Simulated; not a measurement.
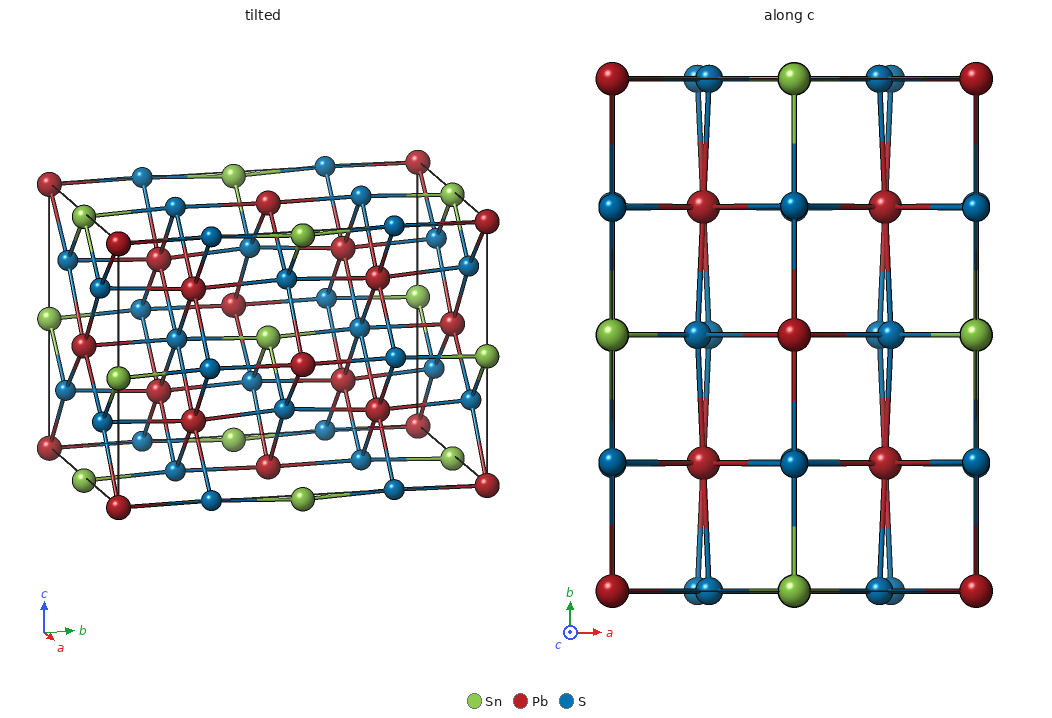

Drawn in the ball-and-stick manner and seen slightly off an axis and along the c axis. The wireframe shows the conventional unit cell.

SnPb₃S₄, space group Fmm2 (No. 42), a = 8.484 Å, b = 11.947 Å, c = 8.488 Å, α = 90.00°, β = 90.00°, γ = 90.00°. Its origin is a structure type filled with these elements by a generator (whether the compound takes this form wasn't checked). Earlier steps of the study, as a rule a relaxation of our own, may have changed the cell and positions, so they can lie some per cent off the listed ones. It was run through an electronic-structure code as a DFT input.

This one geometry was computed with an electronic-structure code (DFT, plane waves, PAW) at three levels of theory: r2SCAN, PBE and LDA.

> Which level gives the highest pressure at this volume, and what does that say about its equilibrium volume?

Highest: PBE (0.0 GPa), which points to the largest equilibrium volume. Lowest, with the smallest volume: LDA (-4.4 GPa). Levels within 0.5 GPa of each other can't be told apart.

> How does the band gap change with the level of theory?

LDA: a gap of 0.00 eV, direct; PBE: a gap of 0.06 eV, indirect; r2SCAN: a gap of 0.20 eV, indirect.

> Collect the results in a table.

| level | cutoff (eV) | k-mesh of the run's cell | gap (eV) | pressure (GPa) |
| --- | --- | --- | --- | --- |
| r2SCAN | 500 | 8×8×8 | 0.20 | -1.0 |
| PBE | 420 | 8×8×8 | 0.06 | 0.0 |
| LDA | 420 | 8×8×8 | 0.00 | -4.4 |

Gaps are taken on the k-mesh, the band path or extra points of each run.

Wall time of the runs with 8 atoms in the input: LDA single point, 2 min; PBE single point, 2.6 min; r2SCAN single point, 3.9 min. They ran on 4 threads of AMD EPYC 7R43 (Zen 3). Launch command: `dft run input.yaml --threads 4 --pin off --max-ram 8192MiB --backend cpu --events-out ev --progress --plain --runs-dir out`. This isn't a like-for-like benchmark. The hosts were shared with other jobs. The program was a development build.
